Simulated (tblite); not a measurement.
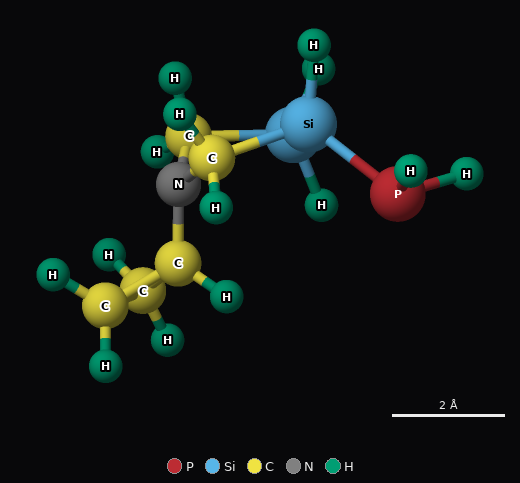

**Figure 1.** The input geometry (ball-and-stick view, seen at a tilt).

**Run report: C5H14NPSi2, geometry relaxation (part 1 of 3)**

C5H14NPSi2, computed with GFN2-xTB geometry optimisation, gas phase (tblite 0.8.0).

It belongs to a series of runs on one base structure; here: H on N replaced by cPr.

## What the program printed
```
step      E/eV     max force
  0    -725.02197    2.513
  1    -725.41701    1.361
  2    -725.69449    1.115
  3    -725.82891    0.942
  4    -725.92797    0.673
  5    -725.97753    0.401
  6    -726.00268    0.439
  7    -726.02352    0.416
  8    -726.04145    0.344
  9    -726.06010    0.296
 10    -726.07673    0.304
 11    -726.09108    0.322
 12    -726.10416    0.253
 13    -726.11644    0.263
 14    -726.12637    0.239
 15    -726.13308    0.131
 16    -726.13730    0.117
 17    -726.14025    0.117
 18    -726.14263    0.103
 19    -726.14478    0.117
 20    -726.14722    0.165
 21    -726.15018    0.159
 22    -726.15330    0.123
 23    -726.15606    0.101
 24    -726.15844    0.109
 25    -726.16059    0.125
 26    -726.16253    0.093
 27    -726.16430    0.089
 28    -726.16611    0.098
 29    -726.16837    0.154
 30    -726.17127    0.189
 31    -726.17436    0.159
 32    -726.17719    0.125
 33    -726.17993    0.158
 34    -726.18324    0.176
 35    -726.18770    0.185
 36    -726.19322    0.203
 37    -726.19878    0.157
 38    -726.20358    0.134
 39    -726.20811    0.164
 40    -726.21289    0.180
 41    -726.21735    0.174
 42    -726.22121    0.132
 43    -726.22479    0.133
 44    -726.22860    0.165
 45    -726.23228    0.167
 46    -726.23618    0.147
 47    -726.23972    0.144
 48    -726.24403    0.152
 49    -726.24780    0.168
 50    -726.25371    0.174
 51    -726.25869    0.184
 52    -726.26337    0.140
 53    -726.26744    0.142
 54    -726.27133    0.142
 55    -726.27452    0.163
 56    -726.27724    0.152
 57    -726.27942    0.101
 58    -726.28179    0.093
 59    -726.28381    0.102
 60    -726.28720    0.130
 61    -726.29071    0.122
 62    -726.29409    0.122
 63    -726.29657    0.128
 64    -726.29847    0.114
 65    -726.30005    0.089
 66    -726.30154    0.078
 67    -726.30277    0.099
 68    -726.30380    0.081
 69    -726.30469    0.061
 70    -726.30536    0.040
 71    -726.30562    0.033
 72    -726.30607    0.041
 73    -726.30644    0.050
 74    -726.30693    0.053
 75    -726.30733    0.038
 76    -726.30766    0.043
 77    -726.30794    0.044
 78    -726.30831    0.049
 79    -726.30873    0.051
 80    -726.30910    0.037
 81    -726.30934    0.031
 82    -726.30953    0.034
 83    -726.30975    0.042
 84    -726.31005    0.042
 85    -726.31041    0.045
 86    -726.31073    0.038
 87    -726.31099    0.040
 88    -726.31125    0.037
 89    -726.31154    0.035
 90    -726.31179    0.033
 91    -726.31194    0.032
 92    -726.31204    0.029
 93    -726.31214    0.025
 94    -726.31228    0.029
 95    -726.31244    0.035
 96    -726.31256    0.025
 97    -726.31264    0.016
 98    -726.31270    0.017
 99    -726.31277    0.021
100    -726.31286    0.026
101    -726.31296    0.027
102    -726.31303    0.022
103    -726.31309    0.016
104    -726.31314    0.017
105    -726.31320    0.019
106    -726.31329    0.027
107    -726.31341    0.038
108    -726.31355    0.038
109    -726.31367    0.027
110    -726.31376    0.015
111    -726.31383    0.016
112    -726.31388    0.022
113    -726.31393    0.022
114    -726.31399    0.024
115    -726.31408    0.032
116    -726.31420    0.042
117    -726.31436    0.044
118    -726.31449    0.033
119    -726.31457    0.021
120    -726.31461    0.017
121    -726.31464    0.015
122    -726.31466    0.012
123    -726.31469    0.015
124    -726.31472    0.017
125    -726.31476    0.018
126    -726.31479    0.014
127    -726.31482    0.016
128    -726.31485    0.014
129    -726.31489    0.015
130    -726.31494    0.014
131    -726.31498    0.015
132    -726.31504    0.019
133    -726.31510    0.023
134    -726.31517    0.026
135    -726.31524    0.018
136    -726.31529    0.014
137    -726.31533    0.016
138    -726.31537    0.018
139    -726.31545    0.021
140    -726.31553    0.018
141    -726.31563    0.021
142    -726.31574    0.026
143    -726.31584    0.024
144    -726.31594    0.026
145    -726.31604    0.025
146    -726.31611    0.030
147    -726.31616    0.032
148    -726.31624    0.016
149    -726.31631    0.013
150    -726.31638    0.016
151    -726.31644    0.019
152    -726.31649    0.018
153    -726.31654    0.016
154    -726.31660    0.013
155    -726.31665    0.016
156    -726.31670    0.019
157    -726.31674    0.017
158    -726.31678    0.014
159    -726.31681    0.013
160    -726.31685    0.013
161    -726.31688    0.014
162    -726.31693    0.015
163    -726.31698    0.027
164    -726.31704    0.035
165    -726.31712    0.030
166    -726.31725    0.022
167    -726.31733    0.020
168    -726.31745    0.019
169    -726.31754    0.017
170    -726.31762    0.015
171    -726.31766    0.025
172    -726.31769    0.015
173    -726.31772    0.011
174    -726.31776    0.008
```

## Trajectory as extended XYZ (Å, eV, eV/Å), 21 of the 175 frames kept, from step=0 to step=174
```
23
Properties=species:S:1:pos:R:3:forces:R:3 step=0 energy=-725.02197
P     3.3778   -0.2864    0.9408    1.0920  -0.4810   1.6160
Si    2.0397    0.4725   -0.5920    1.5320  -0.5080  -1.1480
C     0.5504    1.3954    0.0295    0.2660   1.0340   2.2750
N    -0.6232    0.6335   -0.1710   -1.4300   1.0180   1.2270
C    -1.1384   -0.0861    0.9460   -0.4750  -0.5910  -0.1820
C    -2.3838   -0.9017    0.7153   -0.7000   0.0400   0.9550
C    -2.4276    0.3522    1.5888   -0.6720  -0.4100   0.3450
C    -0.7134    0.0608   -1.4510    0.4740  -0.2660  -1.6890
Si    0.7545   -1.1295   -1.5430    0.4710  -0.6450  -0.0860
H     4.3158    0.7904    1.2780   -0.5370  -1.0900  -0.8220
H     4.2129   -1.3191    0.3298   -0.4350   1.4000   0.1630
H     2.6862    1.2344   -1.6473    0.2720   0.4310  -0.2420
H     0.6739    1.5279    1.1498   -0.2430   0.1960  -1.0160
H     0.5288    2.4035   -0.4142   -0.4660  -0.2410   0.0860
H    -0.4357   -0.5504    1.6523    0.1330   0.1940  -0.3980
H    -2.5012   -1.8792    1.2443    0.1920   0.9590  -0.6470
H    -2.9916   -0.8008   -0.1798    0.5200  -0.2990   0.0590
H    -2.6193    0.1126    2.6582    0.3970   0.7200  -0.8230
H    -2.9536    1.2367    1.1791    0.4590  -0.7540   0.4370
H    -0.4548    0.8687   -2.1906   -0.8020  -0.5420   0.3990
H    -1.6661   -0.4258   -1.6787    0.1370   0.6030   0.0740
H     0.5893   -2.2751   -0.6756   -0.1810  -0.3930  -0.0330
H     1.1747   -1.4072   -2.8856   -0.0040  -0.3760  -0.5480
23
Properties=species:S:1:pos:R:3:forces:R:3 step=9 energy=-726.06010
P     3.3597   -0.3272    1.1175    0.1040   0.0250   0.0040
Si    2.1157    0.4524   -0.5826    0.0990  -0.1990  -0.0160
C     0.5667    1.3958    0.1091   -0.1130   0.0040  -0.1310
N    -0.6745    0.6962   -0.1599   -0.2170   0.1470  -0.1370
C    -1.1819   -0.0950    0.9223    0.0520  -0.1130  -0.0690
C    -2.4321   -0.8988    0.7443   -0.1810   0.1280   0.1120
C    -2.4532    0.3334    1.6116    0.0430  -0.0830  -0.1130
C    -0.6660    0.0571   -1.4654    0.0180  -0.0430   0.0710
Si    0.8092   -1.1739   -1.5660    0.0300  -0.0510  -0.0550
H     4.3047    0.6732    1.1374   -0.0270   0.1940   0.0350
H     4.1943   -1.1015    0.3343   -0.0980  -0.0750  -0.0550
H     2.7723    1.3035   -1.6038    0.1060   0.0420   0.2240
H     0.6466    1.5888    1.1717   -0.0470   0.0330   0.2580
H     0.4931    2.3653   -0.3850    0.0250   0.1380  -0.0600
H    -0.4115   -0.5388    1.5473    0.0790  -0.0840   0.1250
H    -2.5019   -1.8700    1.2199    0.0710   0.1340  -0.0370
H    -2.9517   -0.8522   -0.2046    0.0310   0.0080   0.1760
H    -2.5523    0.2159    2.6851    0.0940   0.0300  -0.1830
H    -2.9451    1.2112    1.2128    0.0330  -0.1140   0.0550
H    -0.5238    0.8469   -2.2061    0.0180   0.0500  -0.0490
H    -1.6430   -0.3748   -1.6617    0.0120  -0.0440   0.0020
H     0.5470   -2.3615   -0.7435   -0.0360  -0.0180  -0.1650
H     1.1229   -1.5189   -2.9517   -0.0950  -0.1090   0.0090
23
Properties=species:S:1:pos:R:3:forces:R:3 step=17 energy=-726.14025
P     3.3905   -0.3079    1.1588   -0.0380   0.0000  -0.0040
Si    2.1013    0.4223   -0.5332    0.0250  -0.0480   0.0330
C     0.5455    1.4077    0.1136   -0.0050  -0.0380  -0.0610
N    -0.6976    0.7191   -0.1832    0.0050  -0.0540  -0.0830
C    -1.1723   -0.0990    0.8957   -0.0050  -0.0180  -0.0210
C    -2.4333   -0.8944    0.7546   -0.0760   0.0600   0.0650
C    -2.4211    0.3397    1.6099   -0.0320  -0.0450  -0.0010
C    -0.6597    0.0594   -1.4773   -0.0030  -0.0530  -0.0420
Si    0.8072   -1.1854   -1.5966    0.0150  -0.0140   0.0070
H     4.2864    0.7431    1.1102   -0.0080  -0.0160  -0.0280
H     4.1579   -1.0860    0.3117    0.0480   0.0250   0.0560
H     2.8588    1.3272   -1.4296   -0.0010  -0.0160   0.0570
H     0.5904    1.6022    1.1840   -0.0200   0.0210   0.0610
H     0.5101    2.3805   -0.3841   -0.0120   0.0070  -0.0440
H    -0.3967   -0.5565    1.5118    0.0520   0.0110  -0.0200
H    -2.4824   -1.8599    1.2391    0.0340   0.0500  -0.0350
H    -2.9811   -0.8503   -0.1755    0.0110   0.0010   0.0900
H    -2.4790    0.2420    2.6836    0.0070  -0.0190  -0.0180
H    -2.9342    1.2044    1.2151    0.0750  -0.0080   0.0370
H    -0.5253    0.8408   -2.2297   -0.0130   0.0230  -0.0370
H    -1.6260   -0.3982   -1.6660   -0.0460   0.0060  -0.0380
H     0.5091   -2.4150   -0.8514   -0.0130   0.0230   0.0180
H     1.0469   -1.6087   -2.9786    0.0020   0.1020   0.0090
23
Properties=species:S:1:pos:R:3:forces:R:3 step=26 energy=-726.16253
P     3.3971   -0.3087    1.1965   -0.0520   0.0080   0.0020
Si    2.0885    0.3910   -0.4990    0.0370  -0.0370   0.0410
C     0.5220    1.3940    0.0921    0.0100   0.0100  -0.0420
N    -0.7200    0.7112   -0.2153    0.0240  -0.0180  -0.0370
C    -1.1646   -0.1102    0.8734   -0.0190   0.0190  -0.0040
C    -2.4383   -0.8872    0.7719   -0.0600   0.0330   0.0320
C    -2.3835    0.3451    1.6275   -0.0670  -0.0630   0.0130
C    -0.6744    0.0478   -1.5091   -0.0070  -0.0130   0.0110
Si    0.7977   -1.1883   -1.6054    0.0050   0.0020  -0.0160
H     4.2627    0.7600    1.0908    0.0100   0.0440   0.0540
H     4.1906   -1.0751    0.3656   -0.0080  -0.0400   0.0060
H     2.8888    1.3171   -1.3285   -0.0120  -0.0020  -0.0490
H     0.5386    1.6084    1.1597   -0.0030   0.0520   0.0440
H     0.5065    2.3550   -0.4263    0.0020   0.0390  -0.0540
H    -0.3663   -0.5651    1.4643   -0.0050  -0.0460  -0.0500
H    -2.4663   -1.8540    1.2545   -0.0410   0.0480  -0.0080
H    -3.0212   -0.8379   -0.1350    0.0480  -0.0050   0.0210
H    -2.4331    0.2370    2.6999    0.0890   0.0100   0.0140
H    -2.8826    1.2263    1.2506    0.0330  -0.0530   0.0170
H    -0.5348    0.8261   -2.2652   -0.0010   0.0240   0.0110
H    -1.6415   -0.4068   -1.7096   -0.0190  -0.0100   0.0290
H     0.4848   -2.4179   -0.8671    0.0040  -0.0050  -0.0400
H     1.0444   -1.5410   -3.0032    0.0340   0.0030   0.0050
23
Properties=species:S:1:pos:R:3:forces:R:3 step=35 energy=-726.18770
P     3.3776   -0.2986    1.2685   -0.1820   0.0130   0.0110
Si    2.0724    0.3650   -0.4545    0.0330  -0.0650   0.0840
C     0.4927    1.3985    0.0507   -0.0060  -0.0010  -0.0450
N    -0.7440    0.7020   -0.2505    0.0220  -0.0050  -0.0240
C    -1.1592   -0.1379    0.8358    0.0340   0.0460   0.0410
C    -2.4635   -0.8719    0.8022    0.0240   0.0450  -0.0090
C    -2.3091    0.3449    1.6731   -0.1210  -0.1330  -0.0420
C    -0.6917    0.0351   -1.5413   -0.0100   0.0250   0.0460
Si    0.8020   -1.1800   -1.6305   -0.0480   0.0110  -0.0240
H     4.2210    0.7877    1.1588    0.0330   0.0130   0.0210
H     4.1965   -1.0804    0.4764   -0.0160   0.0190  -0.0310
H     2.8893    1.2718   -1.2851    0.0320   0.0330  -0.0680
H     0.4756    1.6955    1.0976   -0.0090  -0.0130   0.0680
H     0.5035    2.3192   -0.5366   -0.0420   0.0290  -0.0560
H    -0.3424   -0.6445    1.3528    0.0440  -0.0130   0.0690
H    -2.5073   -1.8430    1.2788    0.0360   0.0820  -0.0630
H    -3.0720   -0.8025   -0.0889   -0.0230   0.0750   0.1460
H    -2.2706    0.2262    2.7473   -0.0250  -0.0140  -0.0870
H    -2.8194    1.2373    1.3368    0.1320  -0.0300   0.0710
H    -0.5671    0.8187   -2.2939    0.0080  -0.0100  -0.0370
H    -1.6623   -0.4232   -1.7234    0.0480  -0.0560  -0.0270
H     0.4643   -2.4389   -0.9575    0.0190  -0.0200  -0.0440
H     1.1090   -1.4543   -3.0335    0.0190  -0.0300   0.0010
23
Properties=species:S:1:pos:R:3:forces:R:3 step=44 energy=-726.22860
P     3.2606   -0.2669    1.3833   -0.1610  -0.0060  -0.0370
Si    2.0412    0.3511   -0.4181    0.0060  -0.0200   0.0930
C     0.4538    1.4223   -0.0230   -0.0700  -0.0480  -0.0250
N    -0.7692    0.6892   -0.2909   -0.0210  -0.0540  -0.0180
C    -1.1329   -0.1683    0.8000    0.0410   0.0130   0.0210
C    -2.4779   -0.8279    0.8383    0.0130   0.0280   0.0170
C    -2.1810    0.3237    1.7541   -0.0580  -0.0050  -0.0180
C    -0.7057    0.0123   -1.5774    0.0000  -0.0330   0.0210
Si    0.8151   -1.1677   -1.6766    0.0440  -0.0290  -0.0090
H     4.1332    0.7986    1.3109   -0.0290   0.0920   0.0060
H     4.1144   -1.0479    0.6335   -0.0010  -0.0820  -0.0330
H     2.8908    1.1975   -1.2780    0.0820   0.0730  -0.0250
H     0.3986    1.8094    0.9950    0.0480  -0.0050  -0.0200
H     0.4646    2.2757   -0.7065   -0.0030   0.0350   0.0680
H    -0.3097   -0.7379    1.2403    0.0610  -0.0370  -0.0480
H    -2.5271   -1.8235    1.2606   -0.0270   0.0900  -0.0520
H    -3.1760   -0.6586    0.0306    0.1030   0.0020   0.0360
H    -2.0723    0.1450    2.8149    0.0250   0.0220  -0.0880
H    -2.6399    1.2665    1.4965   -0.0010  -0.0080   0.0960
H    -0.6154    0.7924   -2.3394   -0.0250  -0.0410  -0.0080
H    -1.6516   -0.4989   -1.7469   -0.0210   0.0170   0.0020
H     0.4617   -2.4871   -1.1509    0.0100  -0.0360   0.0640
H     1.2197   -1.3720   -3.0671   -0.0160   0.0320  -0.0410
```

The GFN2-xTB geometry optimisation behind this (23 atoms in its input) took 3.8 s (wall time) on one thread of Arm Neoverse N1, with a peak memory of 0.18 GiB. The host was shared with other jobs, which can slow a run.
